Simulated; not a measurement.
# C12H20O4Sn: relaxing the atoms

The task, for C12H20O4Sn: 2 runs in a chain (relaxing the atoms).

Computed with an electronic-structure code (DFT PBE+D3(BJ), Gaussian basis def2-SVP, and further levels as typed in the inputs, unless a step's input says otherwise).

## 1. Starting point

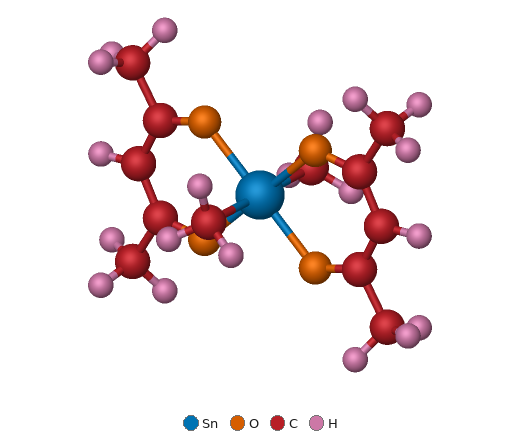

The starting structure, seen from a chosen angle (tin blue, oxygen orange, carbon red, hydrogen pink).

As a file:

```xyz
37

Sn    0.0000    0.0000    0.0000
O     1.5900    1.4900    0.0000
O     1.5900   -1.4900    0.0000
C     2.8600    1.2400    0.0000
C     2.8600   -1.2400    0.0000
C     3.4900    0.0000    0.0000
H     4.5700    0.0000    0.0000
C     3.6603    2.5205    0.0000
H     3.8541    2.8306   -1.0326
H     3.0958    3.3046    0.5163
H     4.6124    2.3567    0.5163
C     3.6603   -2.5205    0.0000
H     3.8541   -2.8306   -1.0326
H     4.6124   -2.3567    0.5163
H     3.0958   -3.3046    0.5163
O    -1.5900    1.4900    0.0000
O    -1.5900   -1.4900    0.0000
C    -2.8600    1.2400    0.0000
C    -2.8600   -1.2400    0.0000
C    -3.4900    0.0000    0.0000
H    -4.5700    0.0000    0.0000
C    -3.6603    2.5205    0.0000
H    -3.8541    2.8306    1.0326
H    -3.0958    3.3046   -0.5163
H    -4.6124    2.3567   -0.5163
C    -3.6603   -2.5205    0.0000
H    -3.8541   -2.8306    1.0326
H    -4.6124   -2.3567   -0.5163
H    -3.0958   -3.3046   -0.5163
C     0.0000    0.0000    2.1150
H     0.0000    1.0326    2.4807
H    -0.8942   -0.5163    2.4807
H     0.8942   -0.5163    2.4807
C     0.0000    0.0000   -2.1150
H    -0.8942   -0.5163   -2.4807
H     0.0000    1.0326   -2.4807
H     0.8942   -0.5163   -2.4807
```

## 2. Relaxing the atoms: C12H20O4Sn

input.yaml reads:

```yaml
relax:
  f_tol: 0.003
  max_steps: 200
crystal:
  periodic: [false, false, false]
  atoms:
    - { symbol: Sn, position_ang: [0.0, 0.0, 0.0] }
    - { symbol: O, position_ang: [1.59, 1.49, 0.0] }
    - { symbol: O, position_ang: [1.59, -1.49, 0.0] }
    - { symbol: C, position_ang: [2.86, 1.24, 0.0] }
    - { symbol: C, position_ang: [2.86, -1.24, 0.0] }
    - { symbol: C, position_ang: [3.49, 0.0, 0.0] }
    - { symbol: H, position_ang: [4.57, 0.0, 0.0] }
    - { symbol: C, position_ang: [3.6603, 2.52048, 0.0] }
    - { symbol: H, position_ang: [3.85414, 2.83062, -1.03258] }
    - { symbol: H, position_ang: [3.09582, 3.30457, 0.51629] }
    - { symbol: H, position_ang: [4.61245, 2.35667, 0.51629] }
    - { symbol: C, position_ang: [3.6603, -2.52048, 0.0] }
    - { symbol: H, position_ang: [3.85414, -2.83062, -1.03258] }
    - { symbol: H, position_ang: [4.61245, -2.35667, 0.51629] }
    - { symbol: H, position_ang: [3.09582, -3.30457, 0.51629] }
    - { symbol: O, position_ang: [-1.59, 1.49, 0.0] }
    - { symbol: O, position_ang: [-1.59, -1.49, 0.0] }
    - { symbol: C, position_ang: [-2.86, 1.24, 0.0] }
    - { symbol: C, position_ang: [-2.86, -1.24, 0.0] }
    - { symbol: C, position_ang: [-3.49, 0.0, 0.0] }
    - { symbol: H, position_ang: [-4.57, 0.0, 0.0] }
    - { symbol: C, position_ang: [-3.6603, 2.52048, 0.0] }
    - { symbol: H, position_ang: [-3.85414, 2.83062, 1.03258] }
    - { symbol: H, position_ang: [-3.09582, 3.30457, -0.51629] }
    - { symbol: H, position_ang: [-4.61245, 2.35667, -0.51629] }
    - { symbol: C, position_ang: [-3.6603, -2.52048, 0.0] }
    - { symbol: H, position_ang: [-3.85414, -2.83062, 1.03258] }
    - { symbol: H, position_ang: [-4.61245, -2.35667, -0.51629] }
    - { symbol: H, position_ang: [-3.09582, -3.30457, -0.51629] }
    - { symbol: C, position_ang: [0.0, 0.0, 2.115] }
    - { symbol: H, position_ang: [0.0, 1.03258, 2.48073] }
    - { symbol: H, position_ang: [-0.89424, -0.51629, 2.48073] }
    - { symbol: H, position_ang: [0.89424, -0.51629, 2.48073] }
    - { symbol: C, position_ang: [0.0, 0.0, -2.115] }
    - { symbol: H, position_ang: [-0.89424, -0.51629, -2.48073] }
    - { symbol: H, position_ang: [0.0, 1.03258, -2.48073] }
    - { symbol: H, position_ang: [0.89424, -0.51629, -2.48073] }
basis:
  gaussian: { orbitals: def2-SVP }
hamiltonian:
  xc: pbe
  dispersion: d3bj
```

Run with:

```
$ dft run input.yaml --threads 8 --pin off --max-ram 20480MiB --backend cpu --events-out ev --progress --plain --runs-dir out
```

What it wrote, shortened:

```text
Warning: RAYON_NUM_THREADS=8 ignored (pool sized by the plan → 8); use --threads N
[...]
Functional definition: PBE
[...]
3919 factors; their error is unknown
[...]
mean field -26750.47900376 eV, -983.0619712621 hartree, gradient 2.6e-5 eV, S^2 0.000000; 0 other end points of the search recorded, 0 dependent functions left out
[...]
reference -26750.47907261 eV, -983.0619737924 hartree; 73, 73 occupied and 277, 277 virtual orbitals, 3919 factors
relax step   1: F+E_penalty+E_count = -26751.61455649 eV  Δ(F+E_penalty+E_count) = +0.000e0 eV  max|allowed force component| = 1.754e0 eV/Å  Δτ_max = 0.0000 Å  (40 SCF iters, accepted)
[...]
relax step  12: F+E_penalty+E_count = -26752.04552327 eV  Δ(F+E_penalty+E_count) = -5.273e-3 eV  max|allowed force component| = 4.899e-2 eV/Å  Δτ_max = 0.0876 Å  (34 SCF iters, accepted)
[...]
relax step  23: F+E_penalty+E_count = -26752.05369373 eV  Δ(F+E_penalty+E_count) = -3.049e-5 eV  max|allowed force component| = 6.209e-3 eV/Å  Δτ_max = 0.0038 Å  (28 SCF iters, accepted)
[...]
relax step  34: F+E_penalty+E_count = -26752.05424412 eV  Δ(F+E_penalty+E_count) = -1.636e-5 eV  max|allowed force component| = 1.608e-2 eV/Å  Δτ_max = 0.0109 Å  (38 SCF iters, accepted)
[...]
relax step  44: F+E_penalty+E_count = -26752.05435997 eV  Δ(F+E_penalty+E_count) = -3.448e-6 eV  max|allowed force component| = 1.934e-3 eV/Å  Δτ_max = 0.0077 Å  (28 SCF iters, accepted)
[...]
Atom 21 at    -3.788501     2.502101    -0.076679 Å, force     0.000653    -0.000717    -0.000347 eV/Å
Atom 22 at    -3.655170     3.078828     0.861499 Å, force    -0.000057    -0.000277    -0.000189 eV/Å
Atom 23 at    -3.448111     3.161878    -0.900826 Å, force    -0.000081    -0.000113     0.000224 eV/Å
Atom 24 at    -4.859539     2.265462    -0.212175 Å, force     0.000610     0.000244     0.000053 eV/Å
Atom 25 at    -3.772437    -2.510892    -0.079616 Å, force    -0.000306     0.000345    -0.000593 eV/Å
Atom 26 at    -3.636868    -3.086734     0.858794 Å, force     0.000026     0.000226    -0.000072 eV/Å
Atom 27 at    -4.844778    -2.281140    -0.216676 Å, force     0.000735    -0.000186     0.000114 eV/Å
Atom 28 at    -3.426499    -3.168493    -0.903184 Å, force    -0.000262     0.000249     0.000324 eV/Å
Atom 29 at     0.180385     0.010894     2.141109 Å, force    -0.002655    -0.000119     0.000312 eV/Å
Atom 30 at    -0.316150     0.921656     2.523282 Å, force     0.000320    -0.000552    -0.000022 eV/Å
Atom 31 at    -0.326606    -0.891992     2.528177 Å, force    -0.000122     0.000265     0.000459 eV/Å
Atom 32 at     1.249991     0.005421     2.420005 Å, force     0.000440    -0.000000    -0.000587 eV/Å
Atom 33 at    -0.180250     0.010710    -2.141570 Å, force     0.002464     0.000575    -0.000312 eV/Å
Atom 34 at    -1.249851     0.005157    -2.420494 Å, force    -0.000317     0.000070     0.000677 eV/Å
Atom 35 at     0.316217     0.921528    -2.523695 Å, force    -0.000340    -0.000537    -0.000371 eV/Å
Atom 36 at     0.326828    -0.892121    -2.528650 Å, force     0.000158     0.000245    -0.000176 eV/Å
Dipole moment:     0.000204    -0.001918     0.000089 e Å
```

Run time: 5.6 min. Hardware: 8 threads of Arm Neoverse V2, shared host; peak memory 0.94 GiB.

The steps of the relaxation:

| step | E - E(step 1) (eV) | largest force component (eV/Å) |
| --- | --- | --- |
| 1 | 0.0000 | 1.7536 |
| 2 | -0.3498 | 0.6024 |
| 3 | -0.3877 | 0.1903 |
| 4 | -0.3940 | 0.1248 |
| 5 | -0.3990 | 0.0755 |
| 6 | -0.4059 | 0.0918 |
| 7 | -0.4097 | 0.1290 |
| 8 | -0.4135 | 0.1106 |
| 9 | -0.4193 | 0.1238 |
| 10 | -0.4154 | 0.2608 |
| 11 | -0.4257 | 0.0519 |
| 12 | -0.4310 | 0.0490 |
| 13 | -0.4328 | 0.1205 |
| 14 | -0.4355 | 0.0660 |
| 15 | -0.4370 | 0.0455 |
| 16 | -0.4379 | 0.0095 |
| 17 | -0.4383 | 0.0700 |
| 18 | -0.4388 | 0.0316 |
| 19 | -0.4389 | 0.0156 |
| 20 | -0.4390 | 0.0079 |
| 21 | -0.4391 | 0.0124 |
| 22 | -0.4391 | 0.0085 |
| 23 | -0.4391 | 0.0062 |
| 24 | -0.4392 | 0.0108 |
| 25 | -0.4393 | 0.0139 |
| 26 | -0.4389 | 0.0664 |
| 27 | -0.4395 | 0.0145 |
| 28 | -0.4395 | 0.0228 |
| 29 | -0.4396 | 0.0075 |
| 30 | -0.4395 | 0.0097 |
| 31 | -0.4396 | 0.0026 |
| 32 | -0.4396 | 0.0071 |
| 33 | -0.4397 | 0.0163 |
| 34 | -0.4397 | 0.0161 |
| 35 | -0.4397 | 0.0094 |
| 36 | -0.4397 | 0.0080 |
| 37 | -0.4397 | 0.0117 |
| 38 | -0.4398 | 0.0058 |
| 39 | -0.4398 | 0.0085 |
| 40 | -0.4398 | 0.0052 |
| 41 | -0.4398 | 0.0019 |
| 42 | -0.4398 | 0.0035 |
| 43 | -0.4398 | 0.0034 |
| 44 | -0.4398 | 0.0019 |
| 45 | -0.4398 | 0.0027 |

Step 1 is the start. Steps 10, 26, 30 were tried and not accepted.

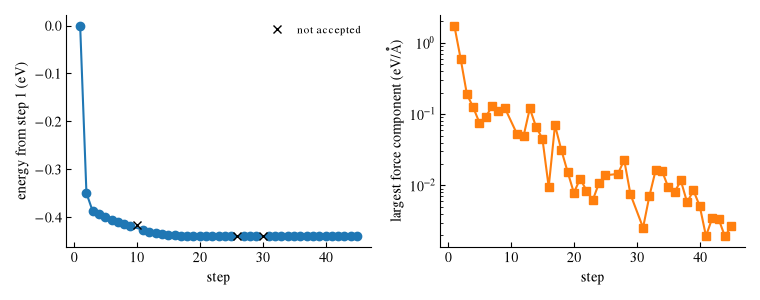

Energy and largest force along the relaxation.

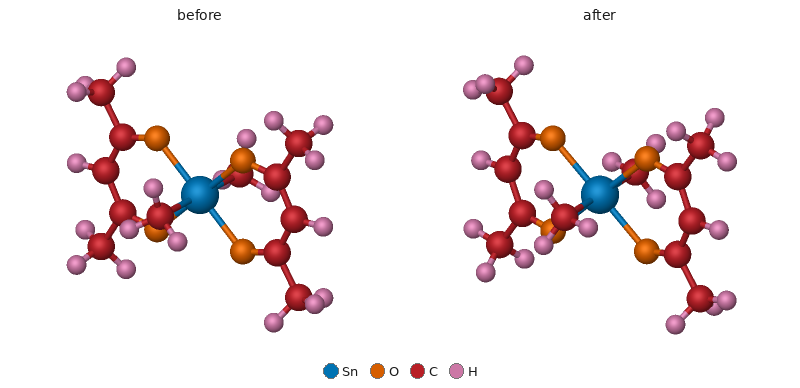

The structure before (left) and after (right) the relaxation, drawn at the same scale.

Before: Bond lengths (14 of 38 bonds, heavy atoms first): Sn1–O2 2.179 Å, Sn1–O3 2.179 Å, O2–C4 1.294 Å, O3–C5 1.294 Å, C4–C6 1.391 Å, C5–C6 1.391 Å, C4–C8 1.510 Å, C5–C12 1.510 Å, Sn1–O16 2.179 Å, Sn1–O17 2.179 Å, O16–C18 1.294 Å, O17–C19 1.294 Å, C18–C20 1.391 Å, C19–C20 1.391 Å. Angles (14 of 73 angles, heavy atoms first): Sn1–O2–C4 125.7°, O2–Sn1–O3 86.3°, O2–Sn1–O16 93.7°, O2–Sn1–O17 180.0°, O2–Sn1–C30 90.0°, O2–Sn1–C34 90.0°, O3–Sn1–O16 180.0°, O3–Sn1–O17 93.7°, O3–Sn1–C30 90.0°, O3–Sn1–C34 90.0°, O16–Sn1–O17 86.3°, O16–Sn1–C30 90.0°, O16–Sn1–C34 90.0°, O17–Sn1–C30 90.0°.

After: Bond lengths (14 of 38 bonds, heavy atoms first): Sn1–O2 2.247 Å, Sn1–O3 2.245 Å, O2–C4 1.281 Å, O3–C5 1.281 Å, C4–C6 1.418 Å, C5–C6 1.418 Å, C4–C8 1.515 Å, C5–C12 1.514 Å, Sn1–O16 2.247 Å, Sn1–O17 2.245 Å, O16–C18 1.281 Å, O17–C19 1.281 Å, C18–C20 1.418 Å, C19–C20 1.418 Å. Angles (14 of 73 angles, heavy atoms first): Sn1–O2–C4 125.7°, O2–Sn1–O3 84.9°, O2–Sn1–O16 95.5°, O2–Sn1–O17 179.7°, O2–Sn1–C30 89.6°, O2–Sn1–C34 90.2°, O3–Sn1–O16 179.7°, O3–Sn1–O17 94.8°, O3–Sn1–C30 89.8°, O3–Sn1–C34 90.4°, O16–Sn1–O17 84.9°, O16–Sn1–C30 90.2°, O16–Sn1–C34 89.6°, O17–Sn1–C30 90.4°.

## 3. Relaxing the atoms: Hartree-Fock, Gaussian basis def2-TZVP

It takes the final geometry of step 2.

input.yaml reads:

```yaml
relax:
  f_tol: 0.001
  max_steps: 200
crystal:
  periodic: [false, false, false]
  atoms:
    - { symbol: Sn, position_ang: [6.889e-05, 0.0058375, -0.00023547] }
    - { symbol: O, position_ang: [1.65751431, 1.51718275, -0.12805233] }
    - { symbol: O, position_ang: [1.64786347, -1.51300773, -0.12651706] }
    - { symbol: C, position_ang: [2.90485409, 1.27294516, 0.02986788] }
    - { symbol: C, position_ang: [2.89686559, -1.2761079, 0.03134235] }
    - { symbol: C, position_ang: [3.5122763, -0.00353587, 0.14609232] }
    - { symbol: H, position_ang: [4.60224682, -0.00698243, 0.28052399] }
    - { symbol: C, position_ang: [3.78847759, 2.50209086, 0.07685996] }
    - { symbol: H, position_ang: [3.65532397, 3.07878737, -0.86136137] }
    - { symbol: H, position_ang: [3.44794928, 3.16190198, 0.90092362] }
    - { symbol: H, position_ang: [4.85949029, 2.26544323, 0.2125608] }
    - { symbol: C, position_ang: [3.77236526, -2.51089761, 0.07986755] }
    - { symbol: H, position_ang: [3.63703743, -3.08680804, -0.85853223] }
    - { symbol: H, position_ang: [4.84467377, -2.28115352, 0.21720192] }
    - { symbol: H, position_ang: [3.42620267, -3.16843639, 0.90339394] }
    - { symbol: O, position_ang: [-1.65749928, 1.51716232, 0.12778613] }
    - { symbol: O, position_ang: [-1.64785047, -1.51301706, 0.12601992] }
    - { symbol: C, position_ang: [-2.90488662, 1.27293944, -0.02981585] }
    - { symbol: C, position_ang: [-2.89690966, -1.27610637, -0.03139832] }
    - { symbol: C, position_ang: [-3.5123581, -0.00353109, -0.14586487] }
    - { symbol: H, position_ang: [-4.60236513, -0.00696952, -0.27996312] }
    - { symbol: C, position_ang: [-3.78850107, 2.50210115, -0.0766788] }
    - { symbol: H, position_ang: [-3.65517004, 3.07882776, 0.86149885] }
    - { symbol: H, position_ang: [-3.44811074, 3.16187752, -0.90082571] }
    - { symbol: H, position_ang: [-4.85953936, 2.26546207, -0.21217526] }
    - { symbol: C, position_ang: [-3.77243744, -2.51089214, -0.07961582] }
    - { symbol: H, position_ang: [-3.63686837, -3.08673402, 0.85879394] }
    - { symbol: H, position_ang: [-4.84477782, -2.28113968, -0.21667614] }
    - { symbol: H, position_ang: [-3.42649925, -3.16849288, -0.90318379] }
    - { symbol: C, position_ang: [0.18038502, 0.01089365, 2.14110891] }
    - { symbol: H, position_ang: [-0.31614989, 0.92165601, 2.52328208] }
    - { symbol: H, position_ang: [-0.32660565, -0.89199225, 2.52817709] }
    - { symbol: H, position_ang: [1.2499909, 0.00542087, 2.42000454] }
    - { symbol: C, position_ang: [-0.18025037, 0.01071016, -2.14157036] }
    - { symbol: H, position_ang: [-1.24985131, 0.00515742, -2.42049366] }
    - { symbol: H, position_ang: [0.31621709, 0.92152809, -2.52369543] }
    - { symbol: H, position_ang: [0.32682783, -0.89212083, -2.52865019] }
basis:
  gaussian: { orbitals: def2-TZVP }
hamiltonian:
  xc: hf
```

Run with:

```
$ dft run input.yaml --threads 8 --pin off --max-ram 20480MiB --backend cpu --events-out ev --progress --plain --runs-dir out
```

What it wrote, shortened:

```text
Warning: RAYON_NUM_THREADS=8 ignored (pool sized by the plan → 8); use --threads N
[...]
Functional definition: HF
[...]
4932 factors; their error is unknown
[...]
mean field -26645.69259251 eV, -979.2111416756 hartree, gradient 1.1e-5 eV, S^2 0.000000; 0 other end points of the search recorded, 0 dependent functions left out
[...]
reference -26645.69259251 eV, -979.2111416756 hartree; 73, 73 occupied and 593, 593 virtual orbitals, 4932 factors
relax step   1: F+E_penalty+E_count = -26645.69259251 eV  Δ(F+E_penalty+E_count) = +0.000e0 eV  max|allowed force component| = 1.974e0 eV/Å  Δτ_max = 0.0000 Å  (38 SCF iters, accepted)
[...]
relax step  10: F+E_penalty+E_count = -26646.26556284 eV  Δ(F+E_penalty+E_count) = -3.147e-4 eV  max|allowed force component| = 1.831e-2 eV/Å  Δτ_max = 0.0360 Å  (34 SCF iters, accepted)
[...]
Atom 27 at    -4.198629    -2.822032    -0.052361 Å, force    -0.000000     0.000069     0.000060 eV/Å
Atom 28 at    -2.715236    -3.262892    -0.908306 Å, force    -0.000005    -0.000128     0.000171 eV/Å
Atom 29 at    -0.026600     0.832607     2.060651 Å, force     0.000196    -0.000368     0.000745 eV/Å
Atom 30 at    -0.028170     1.907573     2.182532 Å, force    -0.000098     0.000306    -0.000189 eV/Å
Atom 31 at    -0.917519     0.423006     2.518070 Å, force     0.000307     0.000147    -0.000518 eV/Å
Atom 32 at     0.852282     0.423052     2.540796 Å, force     0.000075    -0.000077     0.000024 eV/Å
Atom 33 at     0.026610     0.831675    -2.061022 Å, force    -0.000161    -0.000281    -0.000671 eV/Å
Atom 34 at    -0.852304     0.421975    -2.540984 Å, force    -0.000077    -0.000108     0.000034 eV/Å
Atom 35 at     0.028270     1.906585    -2.183398 Å, force     0.000133     0.000274     0.000200 eV/Å
Atom 36 at     0.917494     0.421784    -2.518245 Å, force    -0.000235     0.000159     0.000415 eV/Å
Dipole moment:    -0.000073    -0.193656    -0.000005 e Å
```

Wall time 23 min (8 threads of Arm Neoverse V2, shared host); peak memory 8.9 GiB.

The steps of the relaxation:

| step | energy from step 1 (eV) | largest force component (eV/Å) |
| --- | --- | --- |
| 1 | 0.0000 | 1.9743 |
| 2 | -0.5355 | 0.6275 |
| 3 | -0.5627 | 0.1701 |
| 4 | -0.5653 | 0.1127 |
| 5 | -0.5692 | 0.0220 |
| 6 | -0.5697 | 0.0129 |
| 7 | -0.5705 | 0.0203 |
| 8 | -0.5723 | 0.0346 |
| 9 | -0.5727 | 0.0227 |
| 10 | -0.5730 | 0.0183 |
| 11 | -0.5735 | 0.0493 |
| 12 | -0.5702 | 0.2453 |
| 13 | -0.5751 | 0.0734 |
| 14 | -0.5775 | 0.1242 |
| 15 | -0.5757 | 0.3130 |
| 16 | -0.5831 | 0.1159 |
| 17 | -0.5883 | 0.1104 |
| 18 | -0.5959 | 0.1134 |
| 19 | -0.6051 | 0.3077 |
| 20 | -0.6115 | 0.3042 |
| 21 | -0.6240 | 0.2214 |
| 22 | -0.6398 | 0.2232 |
| 23 | -0.6468 | 0.2467 |
| 24 | -0.6570 | 0.2621 |
| 25 | -0.6637 | 0.1451 |
| 26 | -0.6682 | 0.0628 |
| 27 | -0.6695 | 0.0545 |
| 28 | -0.6699 | 0.0326 |
| 29 | -0.6701 | 0.0131 |
| 30 | -0.6701 | 0.0082 |
| 31 | -0.6701 | 0.0033 |
| 32 | -0.6701 | 0.0024 |
| 33 | -0.6701 | 0.0034 |
| 34 | -0.6701 | 0.0040 |
| 35 | -0.6701 | 0.0058 |
| 36 | -0.6701 | 0.0048 |
| 37 | -0.6701 | 0.0025 |
| 38 | -0.6701 | 0.0015 |
| 39 | -0.6701 | 0.0007 |

Step 1 is the start. Steps 12, 15 were tried and not accepted.

Before: Bond lengths (14 of 38 bonds, heavy atoms first): Sn1–O2 2.247 Å, Sn1–O3 2.245 Å, O2–C4 1.281 Å, O3–C5 1.281 Å, C4–C6 1.418 Å, C5–C6 1.418 Å, C4–C8 1.515 Å, C5–C12 1.514 Å, Sn1–O16 2.247 Å, Sn1–O17 2.245 Å, O16–C18 1.281 Å, O17–C19 1.281 Å, C18–C20 1.418 Å, C19–C20 1.418 Å. Angles (14 of 73 angles, heavy atoms first): Sn1–O2–C4 125.7°, O2–Sn1–O3 84.9°, O2–Sn1–O16 95.5°, O2–Sn1–O17 179.7°, O2–Sn1–C30 89.6°, O2–Sn1–C34 90.2°, O3–Sn1–O16 179.7°, O3–Sn1–O17 94.8°, O3–Sn1–C30 89.8°, O3–Sn1–C34 90.4°, O16–Sn1–O17 84.9°, O16–Sn1–C30 90.2°, O16–Sn1–C34 89.6°, O17–Sn1–C30 90.4°.

After: Bond lengths (14 of 38 bonds, heavy atoms first): Sn1–O2 2.344 Å, Sn1–O3 2.097 Å, O2–C4 1.230 Å, O3–C5 1.261 Å, C4–C6 1.416 Å, C5–C6 1.382 Å, C4–C8 1.508 Å, C5–C12 1.505 Å, Sn1–O16 2.343 Å, Sn1–O17 2.097 Å, O16–C18 1.230 Å, O17–C19 1.261 Å, C18–C20 1.416 Å, C19–C20 1.382 Å. Angles (14 of 73 angles, heavy atoms first): Sn1–O2–C4 130.0°, O2–Sn1–O3 78.6°, O2–Sn1–O16 121.3°, O2–Sn1–O17 160.1°, O2–Sn1–C30 83.7°, O2–Sn1–C34 83.7°, O3–Sn1–O16 160.1°, O3–Sn1–O17 81.5°, O3–Sn1–C30 99.8°, O3–Sn1–C34 99.8°, O16–Sn1–O17 78.6°, O16–Sn1–C30 83.7°, O16–Sn1–C34 83.7°, O17–Sn1–C30 99.8°.

## 4. Summary of results

```
step                                   level  energy (eV)  charge  2S+1 typed  ⟨S²⟩  dipole (D)     time
   2     PBE+D3(BJ), Gaussian basis def2-SVP   -26752.054       0           1  0.00        0.01  5.6 min
   3  Hartree-Fock, Gaussian basis def2-TZVP   -26646.363       0           1  0.00        0.93   23 min
```

Totals of different systems or levels have different zeros; only balanced differences at one level mean anything.

What this shows: The rows set the runs side by side; convergence of the settings was not tested in this session.
